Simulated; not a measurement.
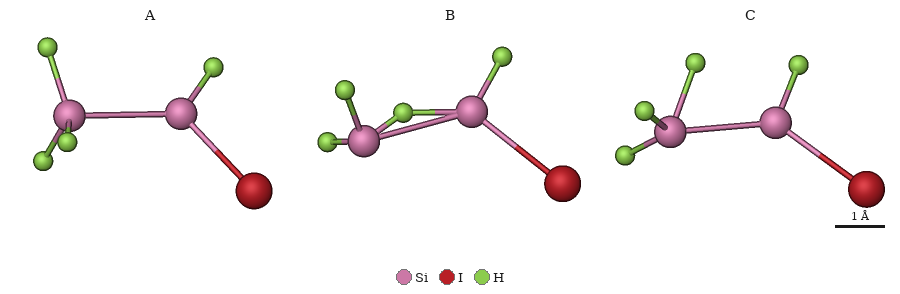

3 geometries from one relaxation of Si$_{2}$H$_{4}$I (charge +1), in shuffled order. The picture is a ball-and-stick view, seen at a tilt.

The run was meant to prepare an end point of a later path (hydrogen shift) calculation, from a guessed geometry; whether the relaxed structure still is that end point isn't judged here.

The calculation used an electronic-structure code, UKS PBE-D4/def2-SVP. Settings: collinear spin; force threshold 0.02 eV/Å; at most 50 steps.

Q: Order the frames from highest to lowest energy.

A: B, C, A. They are steps 0, 6, 15, at +169.4 kcal/mol, +24.7 kcal/mol relative to the last. Over 14 accepted moves (15 points after the start) the energy falls by 169.4 kcal/mol. Largest force component: 17 eV/Å at the start, 0.0033 eV/Å at the end. The line search rejected the trial step at point 14 of the run, counted from 0. The largest move after the best rigid fit is that of an H atom, 1.78 Å. Largest moves by element: H 1.78 Å, Si 0.57 Å, I 0.42 Å. Near-neighbour distances that change, for instance: H–Si 1.440 → 3.111 Å, H–Si 1.087 → 1.497 Å, I–Si 2.436 → 2.363 Å, H–Si 1.464 → 1.501 Å. Bonds break, among them: H–Si (1.44 → 3.11 Å). Bond angles that change, for instance: Si–Si–H 20.4° → 104.7°, H–Si–H 93.2° → 115.9°, H–Si–H 93.7° → 113.9°.

Time and hardware: the PBE-D4/def2-SVP relaxation behind this (7 atoms in its input) needed 44 s (wall time) on 2 threads of Intel Xeon Platinum 8259CL (Skylake/Cascade Lake), with a peak memory of 0.2 GiB. Command: `dft run input.yaml --threads 2 --pin off --max-ram 3072MiB --backend cpu --events-out ev --progress --plain --runs-dir out`. The host was shared, and the program was a development build.
